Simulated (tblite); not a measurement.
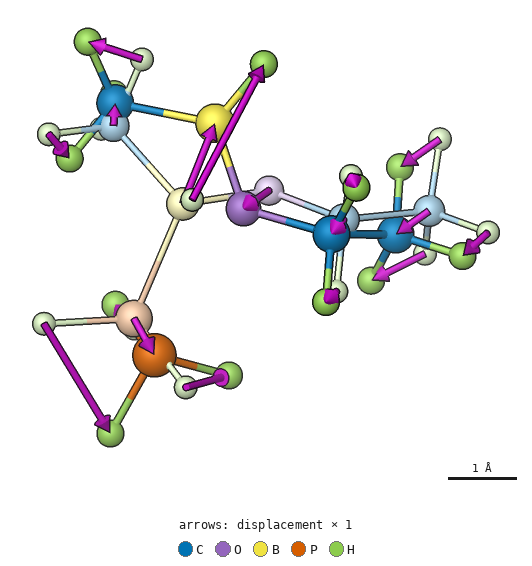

A relaxation of C$_{3}$H$_{12}$BOP. The starting structure is drawn faded, the final one solid; purple arrows show the displacements, at their true length. The two geometries are superimposed by the best rigid fit.

Style: ball-and-stick. Shown face on.

Method: GFN2-xTB geometry optimisation, gas phase (tblite). 

Question: Atoms of which element are displaced furthest, and by how much?

Answer: Hydrogen: up to 2.41 Å, against 1.29 Å for boron.

Question: Describe the change and its energy.

Answer: The largest move after the best rigid fit is that of an H atom, 2.41 Å. Largest moves by element: H 2.41 Å, B 1.29 Å, O 0.93 Å, P 0.66 Å, C 0.61 Å. Near-neighbour distances that change, for instance: B–P 1.901 → 3.563 Å, O–P 2.770 → 2.558 Å, B–O 1.493 → 1.334 Å, H–P 1.416 → 1.383 Å. Bonds break: B–P (1.90 → 3.56 Å). Among the angles between lasting bonds that change: H–P–H 109.6° → 91.0°, H–P–H 109.3° → 91.5°, H–P–H 109.7° → 92.0°. Groups turn about C–O by about 95°. After 189 geometry steps the energy has fallen by 133.0 kJ/mol.

Time and hardware: the GFN2-xTB geometry optimisation behind this (18 atoms in its input) took 0.96 s (wall time) on one thread of Arm Neoverse V2, with a peak memory of 0.18 GiB. The host was shared with other jobs.
